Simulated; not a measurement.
# Calculations on CH₅B

### Relaxation

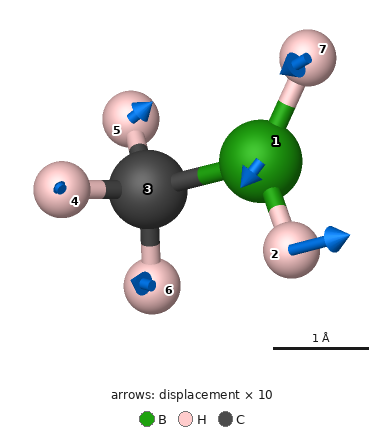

A relaxation of CH₅B. The starting structure is drawn; blue arrows show the displacements, 10 times their true length. The two geometries are superimposed by the best rigid fit.

The picture is a ball-and-stick view, seen from a free direction.

The run was meant to prepare an end point of a later path (reaction) calculation, from a guessed geometry; whether the relaxed structure still is that end point isn't judged here.

Computed with RKS B3LYP-D4/def2-SVP.

Input
```yaml
crystal:
  periodic: [false, false, false]
  atoms:
    - { symbol: B, position_ang: [0.227007, 0.016863, 0.334143] }
    - { symbol: H, position_ang: [0.045196, -0.140156, 1.501115] }
    - { symbol: C, position_ang: [1.744831, 0.064451, -0.078676] }
    - { symbol: H, position_ang: [2.072822, -0.998521, -0.054612] }
    - { symbol: H, position_ang: [1.974359, 0.441669, -1.087753] }
    - { symbol: H, position_ang: [2.376616, 0.57105, 0.669173] }
    - { symbol: H, position_ang: [-0.689832, 0.044543, -0.44849] }
basis:
  gaussian: { orbitals: def2-SVP }
hamiltonian:
  xc: b3lyp
  dispersion: d4
relax:
  f_tol: 0.03
  max_steps: 50
```

Command:
```bash
dft run input.yaml --threads 1 --pin off --max-ram 2048MiB --backend cpu --events-out ev --progress --plain --runs-dir out
```

Which element moves most?

Answer. Hydrogen: up to 0.080 Å, against 0.036 Å for boron.

What happened in the run?

Answer. The energy falls by 0.030 eV in 3 geometry steps. Largest force component: 0.82 eV/Å at the start, 0.024 eV/Å at the end. The atom that moves furthest after the best rigid fit is H2 (0.080 Å). Largest moves by element: H 0.080 Å, B 0.036 Å, C 0.006 Å. Some distances before and after: B1–H2 1.191 → 1.211 Å, B1–C3 1.574 → 1.558 Å. Bond angles that change, for instance: H2–B1–C3 114.1° → 120.1°, H2–B1–H7 121.5° → 117.9°, C3–B1–H7 124.2° → 122.0°. Cost: 4.5 s on 1 thread of Arm Neoverse V2, with other jobs on the host, peak memory 0.11 GiB.

### Relaxation

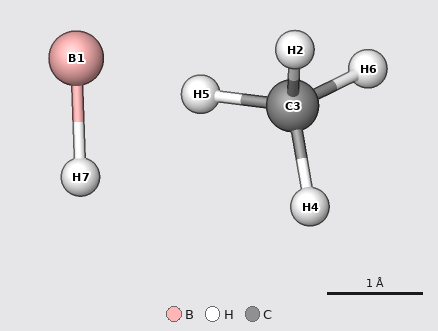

Starting structure of CH5B. The picture is a ball-and-stick view, seen at a tilt.

The run was meant to prepare an end point of a later path (reaction) calculation, from a guessed geometry; whether the relaxed structure still is that end point isn't judged here.

Computed with an electronic-structure code, RKS B3LYP-D4/def2-SVP.

The input:
```yaml
crystal:
  periodic: [false, false, false]
  atoms:
    - { symbol: B, position_ang: [-0.914514, 0.397622, 0.020701] }
    - { symbol: H, position_ang: [1.134381, -0.060668, 1.158555] }
    - { symbol: C, position_ang: [1.851145, 0.014363, 0.318832] }
    - { symbol: H, position_ang: [1.989795, -0.96686, -0.157127] }
    - { symbol: H, position_ang: [1.503262, 0.746828, -0.4258] }
    - { symbol: H, position_ang: [2.812598, 0.366197, 0.729183] }
    - { symbol: H, position_ang: [-0.625668, -0.497582, -0.809444] }
basis:
  gaussian: { orbitals: def2-SVP }
hamiltonian:
  xc: b3lyp
  dispersion: d4
relax:
  f_tol: 0.03
  max_steps: 50
output:
  orbitals: {}
```

Run as
```bash
dft run input.yaml --threads 1 --pin off --max-ram 2048MiB --backend cpu --events-out ev --progress --plain --runs-dir out
```

> Predict the outcome.

After 8 accepted moves (9 points after the start) the energy has fallen by 0.99 kcal/mol. The largest force component goes from 0.24 to 0.016 eV/Å. The line search rejected the trial step at point 5 of the run, counted from 0. B1 moves most after the best rigid fit: 0.52 Å. Largest moves by element: B 0.52 Å, H 0.44 Å, C 0.11 Å. Among the contacts that change: B1–H7 1.255 → 1.246 Å.

Final geometry:

```xyz
7

B    -1.1543    0.0166    0.2800
H     1.0325    0.1760    0.8929
C     1.9466    0.0548    0.2805
H     2.0128   -0.9774   -0.0906
H     1.9242    0.7534   -0.5681
H     2.8139    0.2762    0.9192
H    -0.8247   -0.2997   -0.8789
```

After the run, drawn alike:

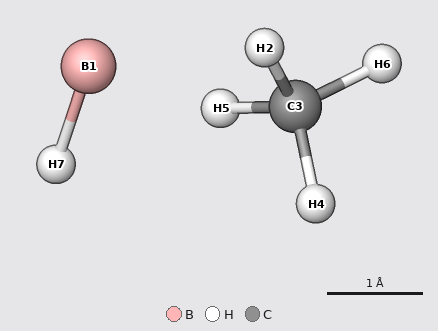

Limits of the set-up: the start holds two separate molecules, 2.4 Å apart at their closest, whose relative position is a soft coordinate.

### Path

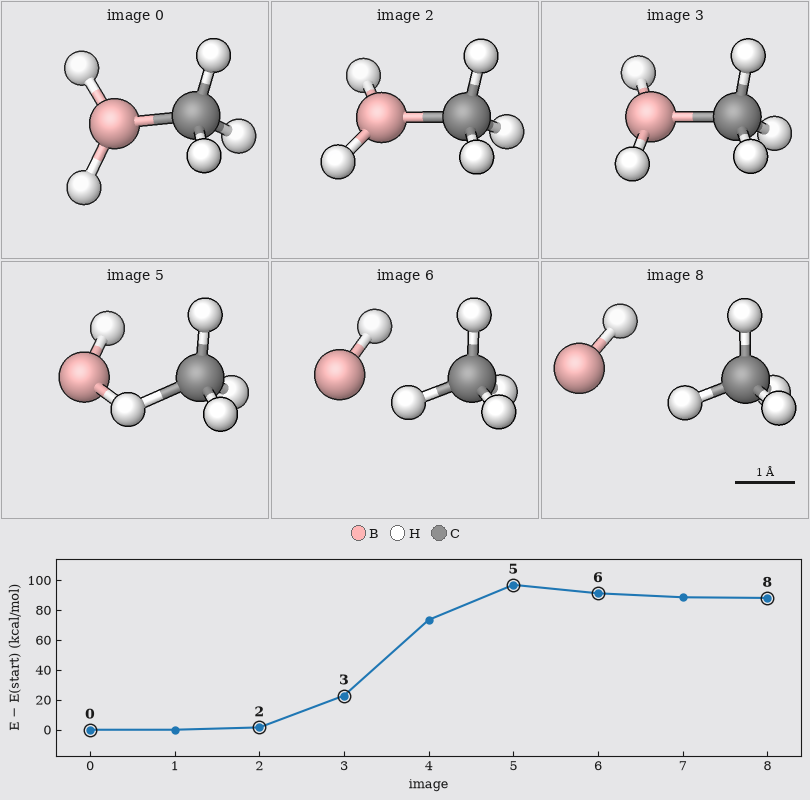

NEB run on CH5B. Images are numbered from 0 (start) to 8 (end). A ball-and-stick model, seen at a tilt.

Theory: RKS B3LYP-D4/def2-SVP. Set-up: 7 movable images; climbing image; force threshold 0.05 eV/Å; iteration limit 60; starting path through a guess of the saddle point.

What happens along the path, and what is the barrier?

Answer. The energy climbs by 96.9 kcal/mol to image 5 and then falls by 8.8 kcal/mol, so the end point sits at +88.1 kcal/mol. Breaking: B–C (1.56 → 3.10 Å), B–H (1.21 → 2.28 Å). Forming: C–H (2.41 → 1.11 Å). The band converged in 17 iterations, with a climbing image at the top. At the top, the vibrational analysis gives one imaginary mode (981i cm⁻¹), as a transition state must have.
